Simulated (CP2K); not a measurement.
# GeH3Br (SMILES [GeH3][Br]): levels of theory compared

Wanted: a comparison of 4 runs (Pade/SZV-MOLOPT-SR-GTH, B3LYP/6-31G*, PBE0/TZV2P-MOLOPT-PBE0-GTH, revPBE-D3(BJ)/TZV2P-MOLOPT-PBE-GTH) of GeH3Br. 

Program for the calculation: CP2K 2026.2.

## 1. Starting point

GeH3Br: 5 atoms, total charge 0, spin state singlet. As SMILES, `[GeH3][Br]`. The coordinates come from a PBE0-D4/def2-TZVP relaxation.

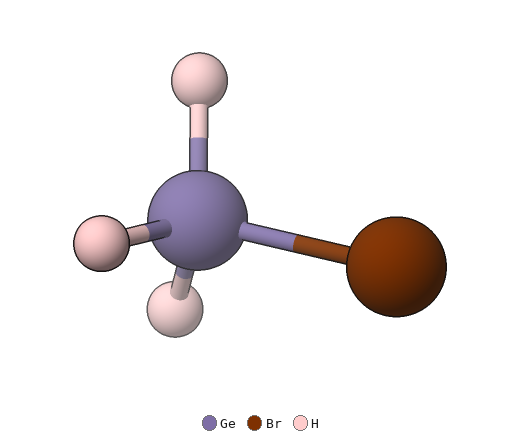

The structure, seen from a chosen angle (germanium purple, bromine brown, hydrogen pink).

## 2. A single-point energy at Pade/SZV-MOLOPT-SR-GTH (core potential) (run 1)

gas.inp

```
&GLOBAL
    PROJECT gas
    RUN_TYPE ENERGY
    PRINT_LEVEL MEDIUM
&END GLOBAL

&FORCE_EVAL
    METHOD Quickstep
    &DFT
        BASIS_SET_FILE_NAME BASIS_MOLOPT
        POTENTIAL_FILE_NAME GTH_POTENTIALS
        ! Quickstep
        &QS
            METHOD GPW
            EPS_DEFAULT 1.0E-10
        &END QS
        &MGRID
            CUTOFF 400
            REL_CUTOFF 50
            NGRIDS 4
        &END MGRID
        ! cluster boundary conditions
        &POISSON
            PERIODIC NONE
            POISSON_SOLVER WAVELET
        &END POISSON
        ! SCF settings
        &SCF
            SCF_GUESS ATOMIC
            EPS_SCF 1.0E-06
            MAX_SCF 30
            &OT
                MINIMIZER DIIS
                PRECONDITIONER FULL_ALL
            &END OT
            &OUTER_SCF
                EPS_SCF 1.0E-06
                MAX_SCF 10
            &END OUTER_SCF
        &END SCF
        &XC
            &XC_FUNCTIONAL PADE
            &END XC_FUNCTIONAL
        &END XC
        ! extra output
        &PRINT
            &MOMENTS
                PERIODIC F
                REFERENCE COM
                MAX_MOMENT 1
            &END MOMENTS
            &MO_CUBES
                NLUMO 5
                NHOMO -1
                WRITE_CUBE F
            &END MO_CUBES
            &HIRSHFELD OFF
            &END HIRSHFELD
        &END PRINT
    &END DFT
    &SUBSYS
        &CELL
            ABC 13 13 13
            PERIODIC NONE
        &END CELL
        &COORD
            Ge     0.139040     0.013690    -0.129150
            Br    -1.548450    -0.152490     1.438270
            H      0.128210     1.452190    -0.655100
            H     -0.172230    -0.995930    -1.238090
            H      1.453450    -0.317450     0.584070
        &END COORD
        &TOPOLOGY
            &CENTER_COORDINATES
            &END CENTER_COORDINATES
        &END TOPOLOGY
        &KIND Ge
            BASIS_SET SZV-MOLOPT-SR-GTH-q4
            POTENTIAL GTH-PADE-q4
        &END KIND
        &KIND Br
            BASIS_SET SZV-MOLOPT-SR-GTH-q7
            POTENTIAL GTH-PADE-q7
        &END KIND
        &KIND H
            BASIS_SET SZV-MOLOPT-SR-GTH-q1
            POTENTIAL GTH-PADE-q1
        &END KIND
    &END SUBSYS
&END FORCE_EVAL
```

Command:

```sh
$ OMP_NUM_THREADS=1 cp2k.psmp -i gas.inp -o gas.out
```

The program printed:

```text
CP2K| version string:                                       CP2K version 2026.2
[...]
 GLOBAL| Method name                                                        CP2K
[...]
 GLOBAL| Run type                                                         ENERGY
[...]
 DFT| Spin restricted Kohn-Sham (RKS) calculation                            RKS
 DFT| Multiplicity                                                             1
[...]
 DFT| Charge                                                                   0
[...]
 FUNCTIONAL| PADE:
 QS| Method:                                                                 GPW
[...]
 QS| Density cutoff [a.u.]:                                                200.0
[...]
 QS| Relative density cutoff [a.u.]:                                        25.0
[...]
                             - Atoms:                                          5
[...]
                             - Spherical basis functions:                     11
[...]
 Number of electrons:                                                         14
[...]
     1 OT DIIS     0.15E+00    2.5     0.59825363       -17.5621822723 -1.76E+01
[...]
    23 OT DIIS     0.15E+00    1.8     0.00000083       -19.0991377979 -2.78E-11
  *** SCF run converged in    23 steps ***
[...]
  Overlap energy of the core charge distribution:               0.00000209169219
  Self energy of the core charge distribution:                -40.23507567115573
  Core Hamiltonian energy:                                      9.98188414563658
  Hartree energy:                                              15.93934267107062
  Exchange-correlation energy:                                 -4.78529103509923
  Total energy:                                               -19.09913779785557
[...]
                     Mulliken Population Analysis
 #  Atom  Element  Kind  Atomic population                           Net charge
       1     Ge       1          3.849723                              0.150277
       2     Br       2          7.309898                             -0.309898
       3     H        3          0.946793                              0.053207
       4     H        3          0.946793                              0.053207
       5     H        3          0.946793                              0.053207
 # Total charge                             14.000000                 -0.000000
[...]
  Dipole moment [Debye]
    X=  0.2442745E+01 Y=  0.2405521E+00 Z= -0.2268942E+01  Total=      3.3425988
[...]
 HOMO - LUMO gap [eV] :    6.306857
 ENERGY| Total FORCE_EVAL ( QS ) energy [hartree]            -19.099137797855573
[...]
```

Run time: 99 s. Hardware: 1 thread of Arm Neoverse V1, shared host; peak memory 1.3 GiB.

## 3. A single-point energy at B3LYP/6-31G(d) (spherical functions) (run 2)

calc.inp

```
&FORCE_EVAL
  METHOD QS
  &DFT
    BASIS_SET_FILE_NAME ./6_31gs.basis
    POTENTIAL_FILE_NAME POTENTIAL
    CHARGE 0
    MULTIPLICITY 1
    # Quickstep
    &QS
      METHOD GAPW
      EPS_DEFAULT 1.0E-10
    &END QS
    # plane-wave cutoff in Ry
    &MGRID
      CUTOFF 280
      REL_CUTOFF 50
      NGRIDS 4
    &END MGRID
    # cluster boundary conditions
    &POISSON
      PERIODIC NONE
      POISSON_SOLVER WAVELET
    &END POISSON
    &SCF
      SCF_GUESS ATOMIC
      EPS_SCF 1.0E-07
      MAX_SCF 80
      ADDED_MOS 5
      &DIAGONALIZATION
        ALGORITHM STANDARD
      &END DIAGONALIZATION
      &MIXING
        METHOD DIRECT_P_MIXING
        ALPHA 0.4
      &END MIXING
    &END SCF
    # exchange and correlation
    &XC
      &XC_FUNCTIONAL
        &HYB_GGA_XC_B3LYP
        &END HYB_GGA_XC_B3LYP
      &END XC_FUNCTIONAL
      &HF
        FRACTION 0.2
        &SCREENING
          EPS_SCHWARZ 1.0E-10
          SCREEN_ON_INITIAL_P F
        &END SCREENING
        &INTERACTION_POTENTIAL
          POTENTIAL_TYPE COULOMB
        &END INTERACTION_POTENTIAL
        &MEMORY
          MAX_MEMORY 1050
        &END MEMORY
      &END HF
    &END XC
    # extra output
    &PRINT
      &MOMENTS
        PERIODIC F
        REFERENCE COM
        MAX_MOMENT 1
      &END MOMENTS
      &MO ON
        ENERGIES T
        OCCUPATION_NUMBERS T
        NDIGITS 6
        &EACH
          QS_SCF 0
        &END EACH
        ADD_LAST NUMERIC
      &END MO
      &LOWDIN ON
      &END LOWDIN
      &HIRSHFELD OFF
      &END HIRSHFELD
    &END PRINT
  &END DFT
  &SUBSYS
    &CELL
      ABC [angstrom] 13 13 13
      PERIODIC NONE
    &END CELL
    &COORD
      Ge     6.686540     6.285560     6.270760
      Br     4.999050     6.119380     7.838180
      H      6.675710     7.724060     5.744810
      H      6.375270     5.275940     5.161820
      H      8.000950     5.954420     6.983980
    &END COORD
    &KIND Ge
      BASIS_SET 6-31Gs
      POTENTIAL ALL
      LEBEDEV_GRID 194
      RADIAL_GRID 100
    &END KIND
    &KIND Br
      BASIS_SET 6-31Gs
      POTENTIAL ALL
      LEBEDEV_GRID 194
      RADIAL_GRID 100
    &END KIND
    &KIND H
      BASIS_SET 6-31Gs
      POTENTIAL ALL
      LEBEDEV_GRID 194
      RADIAL_GRID 100
    &END KIND
  &END SUBSYS
&END FORCE_EVAL

&GLOBAL
  PROJECT calc
  RUN_TYPE ENERGY
  PRINT_LEVEL MEDIUM
&END GLOBAL
```

Command:

```sh
$ OMP_NUM_THREADS=1 cp2k.psmp -i calc.inp -o calc.out
```

The program printed:

```text
CP2K| version string:                                       CP2K version 2026.2
[...]
 GLOBAL| Method name                                                        CP2K
[...]
 GLOBAL| Run type                                                         ENERGY
[...]
 DFT| Spin restricted Kohn-Sham (RKS) calculation                            RKS
 DFT| Multiplicity                                                             1
[...]
 DFT| Charge                                                                   0
[...]
 FUNCTIONAL| HYB_GGA_XC_B3LYP:
[...]
 QS| Method:                                                                GAPW
[...]
 QS| Density cutoff [a.u.]:                                                140.0
[...]
 QS| Relative density cutoff [a.u.]:                                        25.0
[...]
                             - Atoms:                                          5
[...]
                             - Spherical basis functions:                     70
[...]
 Number of electrons:                                                         70
[...]
     1 P_Mix/Diag. 0.40E+00   12.8     0.63008825     -4652.6377779085 -4.65E+03
[...]
    14 DIIS/Diag.  0.21E-07    3.3     9.5055E-09     -4652.4711067131  9.09E-13
  *** SCF run converged in    14 steps ***
[...]
  Overlap energy of the core charge distribution:               0.00001735807059
  Self energy of the core charge distribution:              -1230.29897056788968
  Core Hamiltonian energy:                                  -3777.02442323330934
  Hartree energy:                                             222.40320992295295
  Exchange-correlation energy:                                -20.61314623422680
  Hartree-Fock Exchange energy:                               -33.59656930299616
[...]
                     Mulliken Population Analysis
 #  Atom  Element  Kind  Atomic population                           Net charge
       1     Ge       1         31.980031                              0.019969
       2     Br       2         35.187589                             -0.187589
       3     H        3          0.943865                              0.056135
       4     H        3          0.944855                              0.055145
       5     H        3          0.943660                              0.056340
 # Total charge                             70.000000                  0.000000
[...]
  Dipole moment [Debye]
    X=  0.1540622E+01 Y=  0.1529339E+00 Z= -0.1430710E+01  Total=      2.1080411
 ENERGY| Total FORCE_EVAL ( QS ) energy [hartree]          -4652.471106713053814
[...]
```

It took 58 s on 1 thread of Arm Neoverse V1, shared host; peak memory 0.99 GiB.

(Continued in part 2 of 2.)
